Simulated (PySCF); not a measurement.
# RbLi (SMILES [Li][Rb]) at B2PLYP/def2-TZVPP (core potential)

What is the energy change on altering one bond length of RbLi at B2PLYP/def2-TZVPP (core potential)? Input form: a Python script.

The results are computed with PySCF 2.14.0.

2 further runs of the same task are left out: 2 set aside as unsound or not needed.

## 1. The molecule

The species is RbLi (2 atoms), meant as a singlet with charge 0. As SMILES, `[Li][Rb]`. The shape comes from GFN2-xTB, which is rough for such elements, and wasn't checked as a minimum.

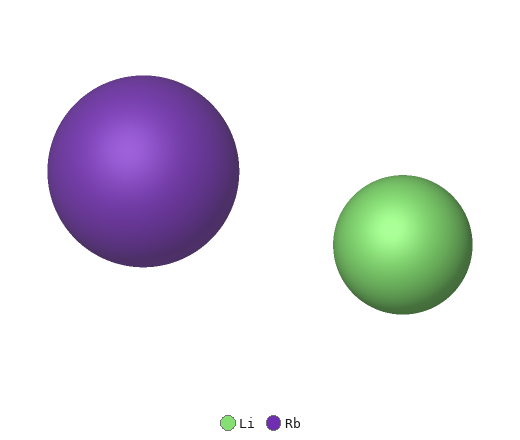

Viewed from a chosen angle; lithium green, rubidium purple.

## 2. The energy at B2PLYP/def2-TZVPP (core potential)

Contents of input.py:

```python
from pyscf import gto, dft, mp

mol = gto.M(
    atom='Li 0.000000 0.000000 0.000000; Rb 0.000000 0.000000 3.150370',
    verbose=3,
    max_memory=1860,
    charge=0,
    basis='def2-tzvpp',
    ecp={'Rb': 'def2-svp'},
)

calc0 = dft.RKS(mol, xc='0.53*HF + 0.47*B88, 0.73*LYP')
calc0.grids.level = 5
calc0.conv_tol = 1e-10
calc0.kernel()
if not calc0.converged:
    calc0 = calc0.newton().run(calc0.mo_coeff, calc0.mo_occ)

pt = mp.MP2(calc0).run()
e_tot = calc0.e_tot + 0.27 * pt.e_corr
print('PT2 part  %.8f' % (0.27 * pt.e_corr))
print('E(%s) = %.9f' % ('B2PLYP', e_tot))
```

On the command line:

```sh
$ OMP_NUM_THREADS=1 python input.py
```

The log of the run:

```text
converged SCF energy = -31.4591643889256
E(RMP2) = -31.634007495099  E_corr = -0.174843106173393
E(SCS-RMP2) = -31.6408964756192  E_corr = -0.181732086693562
PT2 part  -0.04720764
E(B2PLYP) = -31.506372028
```

It took 8.1 s on 1 thread of Intel Xeon at 2.50GHz (Skylake/Cascade Lake), shared host; peak memory 0.28 GiB.

## 3. The distorted shape at the same level

Contents of calc.py:

```python
from pyscf import gto, dft, mp

mol = gto.M(
    atom='''
Li     0.000000     0.000000    -0.892952
Rb     0.000000     0.000000     5.953336
''',
    verbose=3,
    unit='bohr',
    max_memory=1860,
    charge=0,
    basis='def2-tzvpp',
    ecp={'Rb': 'def2-svp'},
)

calc0 = dft.RKS(mol)
calc0.xc = '0.53*HF + 0.47*B88, 0.73*LYP'
calc0.conv_tol = 1e-10
calc0.grids.level = 5
calc0.kernel()
if not calc0.converged:
    calc0 = calc0.newton().run(calc0.mo_coeff, calc0.mo_occ)

pt = mp.MP2(calc0).run()
energy = calc0.e_tot + 0.27 * pt.e_corr
print('PT2 part  %.8f' % (0.27 * pt.e_corr))
print('E(%s) = %.9f' % ('B2PLYP', energy))
```

On the command line:

```sh
$ OMP_NUM_THREADS=1 python calc.py
```

The log of the run:

```text
converged SCF energy = -31.4624429237146
E(RMP2) = -31.6339029926468  E_corr = -0.171460068932241
E(SCS-RMP2) = -31.6412776583378  E_corr = -0.178834734623223
PT2 part  -0.04629422
E(B2PLYP) = -31.508737142
```

Wall time 5.7 s (1 thread of Intel Xeon at 2.50GHz (Skylake/Cascade Lake), shared host); peak memory 0.28 GiB.

## 4. What came out

Level: B2PLYP/def2-TZVPP (core potential).

| quantity | value |
| --- | --- |
| first shape: total energy | -31.50637 Eh |
| first shape: dipole moment (SCF part) | 3.51 D |
| first shape: HOMO energy (SCF part's orbitals) | -3.59 eV |
| first shape: LUMO energy (SCF part's orbitals) | -0.66 eV |
| first shape: HOMO–LUMO gap (SCF part's orbitals) | 2.92 eV |
| distorted shape: total energy | -31.50874 Eh |
| distorted shape: dipole moment (SCF part) | 3.95 D |
| distorted shape: HOMO energy (SCF part's orbitals) | -3.45 eV |
| distorted shape: LUMO energy (SCF part's orbitals) | -0.77 eV |
| distorted shape: HOMO–LUMO gap (SCF part's orbitals) | 2.68 eV |
| energy change with the Li1–Rb2 bond stretched from 3.150 to 3.623 Å | -0.064 eV |

In words: With the Li1–Rb2 bond stretched from 3.150 to 3.623 Å the energy falls by 0.06 eV (1.5 kcal/mol). The first shape isn't relaxed at this level, so the change isn't measured from a minimum.
